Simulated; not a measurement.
Geometry relaxation of CH5FNSi

CH5FNSi, multiplicity 2, computed with r2SCAN/def2-SVP, UKS.

Figures and captions count atoms from 1; the log counts them from 0 in places.

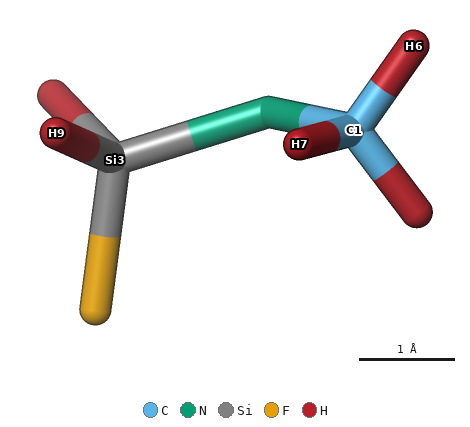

Figure 1. The input geometry (stick view, seen at a tilt; atoms are numbered from 1 in the order of the input). Bond lengths as drawn: C–H 1.09 to 1.10 Å, C–N 1.45 Å, F–Si 1.61 Å, H–Si 1.48 Å and N–Si 1.69 Å.

### Input
```yaml
crystal:
  periodic: [false, false, false]
  atoms:
    - {symbol: C, position_ang: [-0.849800, 0.857200, -0.709100]}
    - {symbol: "N", position_ang: [-0.509200, -0.078400, 0.343000]}
    - {symbol: Si, position_ang: [1.025800, -0.740400, 0.610900]}
    - {symbol: F, position_ang: [1.444900, -1.904300, -0.413400]}
    - {symbol: H, position_ang: [-1.310500, 0.373600, -1.577700]}
    - {symbol: H, position_ang: [-1.532000, 1.630300, -0.344200]}
    - {symbol: H, position_ang: [0.055800, 1.360600, -1.055300]}
    - {symbol: H, position_ang: [1.028500, -1.356200, 1.956800]}
    - {symbol: H, position_ang: [2.036700, 0.324700, 0.419600]}
basis:
  gaussian:
    orbitals: def2-SVP
hamiltonian:
  xc: {name: r2SCAN}
relax: {}
total_charge: 0
magnetization:
  spin_polarized: true
  initial_magnetization: 1
```

Machine: 1 thread of Arm Neoverse V1, 24 GiB of memory available, shared host.

Launched with:
```bash
dft run run.yaml --threads 1 --pin off --max-ram 3480MiB --events-out events.jsonl --progress --plain --runs-dir runs
```

### Log
```
The last accepted step is kept in runs//last_step.txt (removed where the run ends without a failure and the disk answers)
Functional definition: r2SCAN
  name "r2SCAN"
  parameter k0 = 0.174
  parameter k1 = 0.065
  parameter a1 = 4.9479
  exchange = r2scan_x(k0 = k0, k1 = k1, a1 = a1)
  correlation = r2scan_c
964 factors; their error is unknown
mean field evaluation 1: about -13187.4154 eV, gradient 3.5e1 eV
mean field evaluation 2: about -13179.9828 eV, gradient 5.4e1 eV
mean field evaluation 4: about -13192.8160 eV, gradient 3.4e0 eV
mean field evaluation 8: about -13192.8735 eV, gradient 1.3e-1 eV
mean field evaluation 16: about -13192.8087 eV, gradient 4.9e-3 eV
mean field evaluation 32: about -13192.7900 eV, gradient 1.7e0 eV
mean field -13192.80871313 eV, -484.8267778005 hartree, gradient 9.1e-6 eV, S^2 0.754806; 3 other end points of the search recorded, 0 dependent functions left out
the calculation of the forces begins
reference -13192.80872329 eV, -484.8267781740 hartree; 21, 20 occupied and 64, 65 virtual orbitals, 964 factors
relax step   1: F+E_penalty+E_count = -13192.80871313 eV  Δ(F+E_penalty+E_count) = +0.000e0 eV  max|allowed force component| = 1.538e0 eV/Å  Δτ_max = 0.0000 Å  (78 SCF iters, accepted)
these checks for a lower state are left out or cut short: starts, cluster_reference, orbital_swaps, neighbouring_geometries, increment
964 factors; their error is unknown
mean field -13192.93266562 eV, -484.8313329707 hartree, gradient 2.3e-5 eV, S^2 0.755020; 0 other end points of the search recorded, 0 dependent functions left out
[... from here on the field's lines of each further geometry are left out, up to the last ...]
relax step   2: F+E_penalty+E_count = -13192.93266562 eV  Δ(F+E_penalty+E_count) = -1.240e-1 eV  max|allowed force component| = 6.348e-1 eV/Å  Δτ_max = 0.0967 Å  (45 SCF iters, accepted)
relax step   3: F+E_penalty+E_count = -13192.98159039 eV  Δ(F+E_penalty+E_count) = -4.892e-2 eV  max|allowed force component| = 4.146e-1 eV/Å  Δτ_max = 0.1934 Å  (43 SCF iters, accepted)
relax step   4: F+E_penalty+E_count = -13193.02454130 eV  Δ(F+E_penalty+E_count) = -4.295e-2 eV  max|allowed force component| = 5.505e-1 eV/Å  Δτ_max = 0.1215 Å  (41 SCF iters, accepted)
relax step   5: F+E_penalty+E_count = -13193.05978080 eV  Δ(F+E_penalty+E_count) = -3.524e-2 eV  max|allowed force component| = 2.123e-1 eV/Å  Δτ_max = 0.2000 Å  (41 SCF iters, accepted)
relax step   6: F+E_penalty+E_count = -13193.08537157 eV  Δ(F+E_penalty+E_count) = -2.559e-2 eV  max|allowed force component| = 2.498e-1 eV/Å  Δτ_max = 0.1692 Å  (40 SCF iters, accepted)
relax step   7: F+E_penalty+E_count = -13193.08841260 eV  Δ(F+E_penalty+E_count) = -3.041e-3 eV  max|allowed force component| = 3.424e-1 eV/Å  Δτ_max = 0.1572 Å  (43 SCF iters, accepted)
relax step   8: F+E_penalty+E_count = -13193.09678712 eV  Δ(F+E_penalty+E_count) = -8.375e-3 eV  max|allowed force component| = 6.376e-2 eV/Å  Δτ_max = 0.0343 Å  (39 SCF iters, accepted)
relax step   9: F+E_penalty+E_count = -13193.09748501 eV  Δ(F+E_penalty+E_count) = -6.979e-4 eV  max|allowed force component| = 3.955e-2 eV/Å  Δτ_max = 0.0253 Å  (40 SCF iters, accepted)
relax step  10: F+E_penalty+E_count = -13193.09908227 eV  Δ(F+E_penalty+E_count) = -1.597e-3 eV  max|allowed force component| = 1.300e-1 eV/Å  Δτ_max = 0.1044 Å  (38 SCF iters, accepted)
relax step  11: F+E_penalty+E_count = -13193.10059107 eV  Δ(F+E_penalty+E_count) = -1.509e-3 eV  max|allowed force component| = 1.100e-1 eV/Å  Δτ_max = 0.0269 Å  (39 SCF iters, accepted)
relax step  12: F+E_penalty+E_count = -13193.10212344 eV  Δ(F+E_penalty+E_count) = -1.532e-3 eV  max|allowed force component| = 1.286e-1 eV/Å  Δτ_max = 0.0985 Å  (38 SCF iters, accepted)
relax step  13: F+E_penalty+E_count = -13193.10342102 eV  Δ(F+E_penalty+E_count) = -1.298e-3 eV  max|allowed force component| = 6.685e-2 eV/Å  Δτ_max = 0.0132 Å  (39 SCF iters, accepted)
relax step  14: F+E_penalty+E_count = -13193.10411567 eV  Δ(F+E_penalty+E_count) = -6.946e-4 eV  max|allowed force component| = 3.535e-2 eV/Å  Δτ_max = 0.0378 Å  (39 SCF iters, accepted)
relax step  15: F+E_penalty+E_count = -13193.10455546 eV  Δ(F+E_penalty+E_count) = -4.398e-4 eV  max|allowed force component| = 4.782e-2 eV/Å  Δτ_max = 0.0626 Å  (38 SCF iters, accepted)
relax step  16: F+E_penalty+E_count = -13193.10473998 eV  Δ(F+E_penalty+E_count) = -1.845e-4 eV  max|allowed force component| = 2.310e-2 eV/Å  Δτ_max = 0.0141 Å  (40 SCF iters, accepted)
relax step  17: F+E_penalty+E_count = -13193.10486923 eV  Δ(F+E_penalty+E_count) = -1.292e-4 eV  max|allowed force component| = 9.077e-3 eV/Å  Δτ_max = 0.0150 Å  (41 SCF iters, accepted)
the calculation of the forces begins
reference -13193.10492592 eV, -484.8376634198 hartree; 21, 20 occupied and 64, 65 virtual orbitals, 964 factors
relax step  18: F+E_penalty+E_count = -13193.10491541 eV  Δ(F+E_penalty+E_count) = -4.619e-5 eV  max|allowed force component| = 3.847e-3 eV/Å  Δτ_max = 0.0190 Å  (39 SCF iters, accepted)
964 factors; their error is unknown
mean field evaluation 192: about -13192.9142 eV, gradient 1.8e0 eV
```

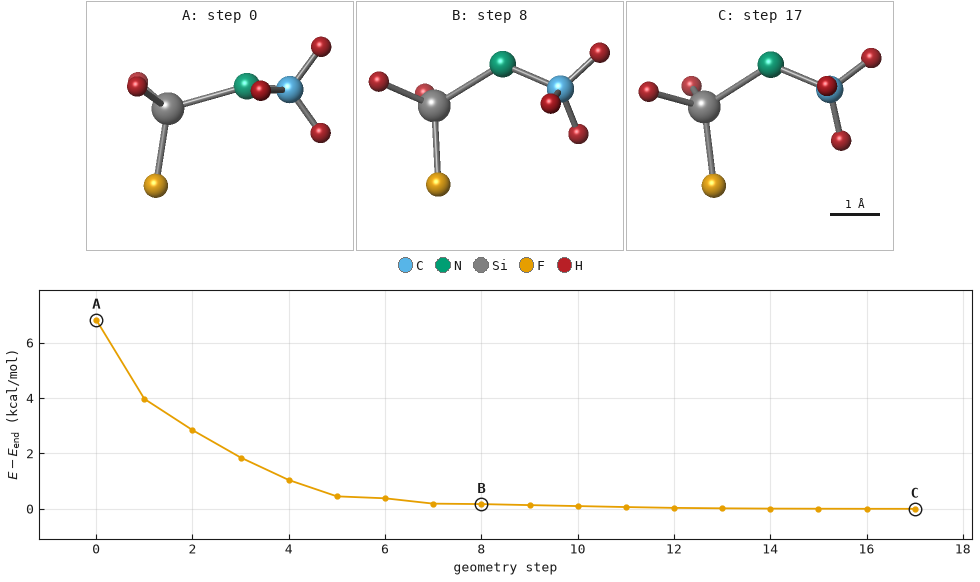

Figure 2. Frames of the relaxation (ball-and-stick view, seen at a tilt) above the curves, on which the letters mark them (the first geometry is step 0 here and step 1 in the log).

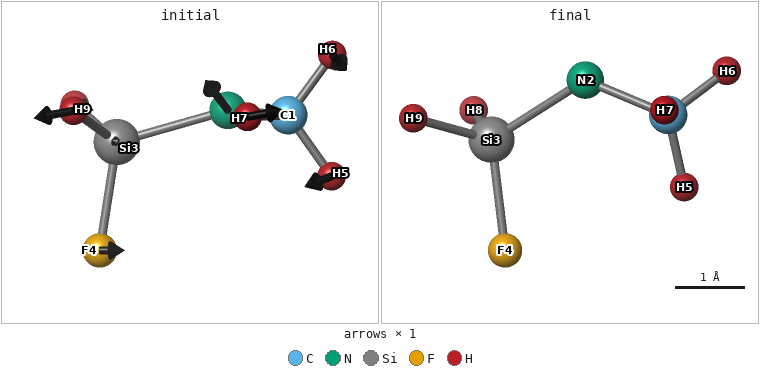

Figure 3. Before (left) and after (right) the relaxation, at one scale (ball-and-stick view, seen at a tilt). The black arrows give the displacements, at true length. The largest move after the best rigid fit is that of N2, 0.83 Å. Largest moves by element: N 0.83 Å, H 0.67 Å, F 0.38 Å, Si 0.11 Å. C stays in place. Among the contacts that change: C1–N2 1.449 → 1.417 Å, N2–Si3 1.693 → 1.724 Å, Si3–F4 1.606 → 1.633 Å, C1–H6 1.094 → 1.106 Å. Among the angles that change: N2–C1–H5 112.9° → 116.3°, C1–N2–Si3 125.5° → 128.6°, H6–C1–H7 107.3° → 104.4°. Over 17 geometry steps the energy falls by 6.83 kcal/mol. Largest force component: 1.5 eV/Å at the start, 0.0038 eV/Å at the end. (Atoms are counted from 1 in the order of the input.)

```
mean field -13193.10491541 eV, -484.8376630338 hartree, gradient 2.3e-5 eV, S^2 0.755837; 3 other end points of the search recorded, 0 dependent functions left out
the calculation of the forces begins
reference -13193.10492592 eV, -484.8376634198 hartree; 21, 20 occupied and 64, 65 virtual orbitals, 964 factors
Total energy: -13193.10492592 eV, -484.8376634198 hartree
Atom 0 at    -0.841802     0.845403    -0.734734 Å, force    -0.001460     0.002840    -0.001281 eV/Å
Atom 1 at    -0.048562     0.583155     0.410052 Å, force     0.002943    -0.001236    -0.002177 eV/Å
Atom 2 at     1.103546    -0.675373     0.654000 Å, force    -0.003666     0.002006     0.003847 eV/Å
Atom 3 at     1.194522    -1.740442    -0.580075 Å, force     0.001011     0.000486    -0.001685 eV/Å
Atom 4 at    -0.972261     0.004568    -1.444029 Å, force    -0.000342     0.000229     0.000904 eV/Å
Atom 5 at    -1.831206     1.250569    -0.449933 Å, force     0.003059    -0.002115    -0.000182 eV/Å
Atom 6 at    -0.359120     1.670353    -1.304276 Å, force    -0.000793    -0.001624     0.001779 eV/Å
Atom 7 at     0.703590    -1.429426     1.871726 Å, force     0.000614     0.000221    -0.000114 eV/Å
Atom 8 at     2.441494    -0.041707     0.807869 Å, force    -0.001368    -0.000808    -0.001090 eV/Å
Dipole moment:    -0.125023     0.166645    -0.103203 e Å
```

### Trajectory as extended XYZ (Å, eV, eV/Å), 12 of the 18 frames kept, from step=1 to step=18
```
9
Properties=species:S:1:pos:R:3:forces:R:3 step=1 energy=-13192.80871
C    -0.8498    0.8572   -0.7091    0.6276  -0.4364   1.1263
N    -0.5092   -0.0784    0.3430   -1.5380   1.0813  -0.7816
Si    1.0258   -0.7404    0.6109    0.8036  -0.3630   0.6908
F     1.4449   -1.9043   -0.4134    0.0848  -0.6432  -0.6283
H    -1.3105    0.3736   -1.5777   -0.1321  -0.3266  -0.2074
H    -1.5320    1.6303   -0.3442   -0.4299   0.0733   0.0791
H     0.0558    1.3606   -1.0553    0.3397   0.2874  -0.4977
H     1.0285   -1.3562    1.9568    0.1102   0.0086   0.0566
H     2.0367    0.3247    0.4196    0.1341   0.3187   0.1621
9
Properties=species:S:1:pos:R:3:forces:R:3 step=3 energy=-13192.98159
C    -0.8252    0.8784   -0.6920   -0.3122  -0.2517  -0.3265
N    -0.4468    0.1646    0.4831    0.3617   0.1469  -0.1279
Si    1.0504   -0.7271    0.6442   -0.1220  -0.0617  -0.1603
F     1.2953   -1.7851   -0.5914   -0.0079   0.3716   0.3160
H    -1.2605    0.1411   -1.4327    0.2454   0.4146   0.3140
H    -1.6213    1.6335   -0.4890    0.2846  -0.2345  -0.0555
H     0.0185    1.3779   -1.2434   -0.2757  -0.2532   0.2627
H     1.0373   -1.5301    1.9029   -0.0316   0.1062  -0.2051
H     2.1427    0.3139    0.6491   -0.1424  -0.2381  -0.0174
9
Properties=species:S:1:pos:R:3:forces:R:3 step=4 energy=-13193.02454
C    -0.8295    0.8560   -0.6910   -0.3588   0.1077  -0.4766
N    -0.4122    0.2454    0.5072    0.5505  -0.1885   0.3417
Si    1.0506   -0.6943    0.6476   -0.0889  -0.1178  -0.0999
F     1.2990   -1.6757   -0.6439   -0.0005   0.2380   0.2052
H    -1.2959    0.0870   -1.3619    0.1306   0.2155   0.1159
H    -1.5931    1.6408   -0.5128    0.0933  -0.0953  -0.0917
H     0.0009    1.2928   -1.2998   -0.1537  -0.1163   0.1166
H     0.9830   -1.5680    1.8492   -0.0396   0.0587  -0.0865
H     2.1875    0.2832    0.7361   -0.1329  -0.1020  -0.0247
9
Properties=species:S:1:pos:R:3:forces:R:3 step=6 energy=-13193.08537
C    -0.8632    0.8470   -0.6998   -0.0121  -0.0599  -0.0653
N    -0.1886    0.4552    0.4776   -0.0104   0.1343   0.2498
Si    1.1009   -0.6688    0.6544   -0.1051   0.0220  -0.1559
F     1.3469   -1.5590   -0.6932    0.0886  -0.0546   0.0453
H    -1.2914   -0.0264   -1.2324   -0.0495   0.0144  -0.0917
H    -1.6616    1.5891   -0.5217    0.0057  -0.0285   0.0423
H    -0.1483    1.2878   -1.4269   -0.0019   0.0137  -0.0541
H     0.7736   -1.6008    1.7647    0.0321   0.0172  -0.0097
H     2.3220    0.1431    0.9081    0.0527  -0.0585   0.0393
9
Properties=species:S:1:pos:R:3:forces:R:3 step=7 energy=-13193.08841
C    -0.8851    0.8482   -0.7109    0.3424  -0.1351   0.1803
N    -0.1072    0.5384    0.4503   -0.3227   0.1908  -0.2921
Si    1.1201   -0.6525    0.6470    0.1742  -0.0128   0.0482
F     1.3916   -1.5429   -0.6952    0.0217  -0.0174   0.0215
H    -1.3020   -0.0531   -1.2076    0.0122   0.0282   0.0296
H    -1.7030    1.5611   -0.5053    0.0448  -0.0317   0.0715
H    -0.2316    1.3092   -1.4884   -0.0584  -0.0388   0.1017
H     0.7096   -1.5856    1.7365   -0.0414   0.0631  -0.0746
H     2.3978    0.0443    1.0042   -0.1730  -0.0463  -0.0861
9
Properties=species:S:1:pos:R:3:forces:R:3 step=9 energy=-13193.09749
C    -0.8752    0.8429   -0.7064    0.0351  -0.0221   0.0342
N    -0.1026    0.5496    0.4451    0.0396  -0.0326   0.0080
Si    1.1177   -0.6528    0.6423   -0.0150   0.0069  -0.0058
F     1.3793   -1.5775   -0.6783   -0.0113   0.0100  -0.0037
H    -1.2544   -0.0570   -1.2308   -0.0104  -0.0159  -0.0288
H    -1.7168    1.5203   -0.4850   -0.0307   0.0231  -0.0053
H    -0.2340    1.3531   -1.4579   -0.0035   0.0204  -0.0147
H     0.6848   -1.5578    1.7399   -0.0026   0.0069   0.0155
H     2.3913    0.0463    0.9616   -0.0012   0.0032   0.0005
9
Properties=species:S:1:pos:R:3:forces:R:3 step=10 energy=-13193.09908
C    -0.8704    0.8431   -0.7080    0.0737  -0.0982  -0.1065
N    -0.0882    0.5634    0.4401   -0.0478   0.0567   0.0083
Si    1.1109   -0.6539    0.6458    0.0635  -0.1300  -0.0886
F     1.3244   -1.6206   -0.6573   -0.0360   0.0691   0.0706
H    -1.1665   -0.0594   -1.2871   -0.0188   0.1217   0.0288
H    -1.7624    1.4532   -0.4743    0.0447  -0.0289  -0.0119
H    -0.2509    1.4424   -1.4172   -0.0835  -0.0219   0.0596
H     0.6852   -1.5224    1.7748   -0.0031   0.0088   0.0239
H     2.4080    0.0214    0.9138    0.0074   0.0226   0.0159
9
Properties=species:S:1:pos:R:3:forces:R:3 step=12 energy=-13193.10212
C    -0.8591    0.8409   -0.7181    0.0231   0.0451  -0.1286
N    -0.0899    0.5573    0.4385   -0.0117  -0.0060  -0.0465
Si    1.1044   -0.6678    0.6514    0.0200  -0.0685  -0.0585
F     1.2588   -1.6830   -0.6229   -0.0194   0.0770   0.0906
H    -1.0807   -0.0310   -1.3726    0.0198   0.1011   0.0809
H    -1.7979    1.3745   -0.4696    0.0843  -0.0495  -0.0275
H    -0.2729    1.5487   -1.3571   -0.1062  -0.1006   0.1090
H     0.7123   -1.4850    1.8320    0.0141   0.0187  -0.0216
H     2.4151    0.0124    0.8489   -0.0239  -0.0173   0.0022
9
Properties=species:S:1:pos:R:3:forces:R:3 step=13 energy=-13193.10342
C    -0.8570    0.8419   -0.7202   -0.0092  -0.0033  -0.0492
N    -0.0904    0.5561    0.4367    0.0190  -0.0028  -0.0117
Si    1.1036   -0.6689    0.6511    0.0044  -0.0520  -0.0393
F     1.2508   -1.6885   -0.6193   -0.0099   0.0580   0.0669
H    -1.0707   -0.0254   -1.3786    0.0062   0.0319   0.0228
H    -1.7991    1.3645   -0.4709    0.0230  -0.0114  -0.0075
H    -0.2790    1.5577   -1.3497   -0.0280  -0.0209   0.0356
H     0.7171   -1.4800    1.8367    0.0036   0.0075  -0.0125
H     2.4149    0.0096    0.8446   -0.0093  -0.0070  -0.0051
9
Properties=species:S:1:pos:R:3:forces:R:3 step=15 energy=-13193.10455
C    -0.8475    0.8430   -0.7302    0.0087   0.0435  -0.0319
N    -0.0699    0.5686    0.4221    0.0012   0.0033   0.0010
Si    1.1016   -0.6741    0.6537    0.0013  -0.0042   0.0055
F     1.2056   -1.7267   -0.5901    0.0047   0.0013  -0.0015
H    -0.9988   -0.0047   -1.4289   -0.0007   0.0281   0.0167
H    -1.8247    1.2889   -0.4618    0.0357  -0.0220  -0.0124
H    -0.3242    1.6383   -1.3109   -0.0407  -0.0478   0.0257
H     0.7180   -1.4451    1.8654   -0.0047  -0.0020   0.0026
H     2.4303   -0.0211    0.8113   -0.0055  -0.0002  -0.0057
9
Properties=species:S:1:pos:R:3:forces:R:3 step=16 energy=-13193.10474
C    -0.8449    0.8437   -0.7313    0.0042   0.0218  -0.0168
N    -0.0631    0.5727    0.4191   -0.0049   0.0031   0.0049
Si    1.1018   -0.6753    0.6551   -0.0028   0.0149  -0.0082
F     1.2020   -1.7303   -0.5866    0.0027  -0.0121  -0.0064
H    -0.9897   -0.0017   -1.4332   -0.0005   0.0110   0.0064
H    -1.8261    1.2768   -0.4585    0.0174  -0.0099  -0.0042
H    -0.3343    1.6479   -1.3085   -0.0196  -0.0231   0.0132
H     0.7122   -1.4418    1.8680    0.0046   0.0017   0.0021
H     2.4323   -0.0249    0.8064   -0.0011  -0.0075   0.0090
9
Properties=species:S:1:pos:R:3:forces:R:3 step=18 energy=-13193.10491
C    -0.8418    0.8454   -0.7347   -0.0015   0.0028  -0.0013
N    -0.0486    0.5832    0.4101    0.0029  -0.0012  -0.0022
Si    1.1035   -0.6754    0.6540   -0.0037   0.0020   0.0038
F     1.1945   -1.7404   -0.5801    0.0010   0.0005  -0.0017
H    -0.9723    0.0046   -1.4440   -0.0003   0.0002   0.0009
H    -1.8312    1.2506   -0.4499    0.0031  -0.0021  -0.0002
H    -0.3591    1.6704   -1.3043   -0.0008  -0.0016   0.0018
H     0.7036   -1.4294    1.8717    0.0006   0.0002  -0.0001
H     2.4415   -0.0417    0.8079   -0.0014  -0.0008  -0.0011
```

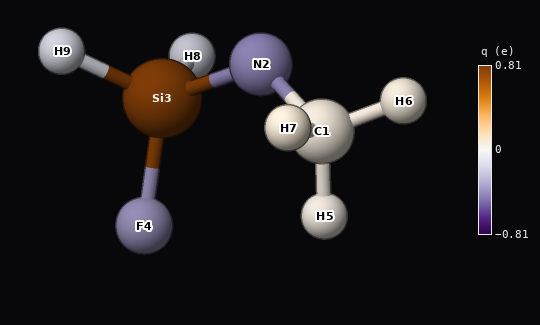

Figure 4. Mulliken charges, as the colour of each atom (ball-and-stick view, seen at a tilt; atoms are numbered from 1 in the order of the input). By element: C +0.05, N −0.42, Si +0.77, F −0.37 and H −0.11 to +0.07 e.

### Results in brief

| quantity | value |
| --- | --- |
| outcome | converged |
| total energy | −484.837663 hartree |
| basis functions | 85 |
| largest force | 0.006 eV/Å |
| ⟨S²⟩ | 0.756 |
| SCF solution under orbital rotations | stable |
| dipole moment | 1.12 D |
| wall time | 2.7 min |
| peak memory | 0.22 GiB |
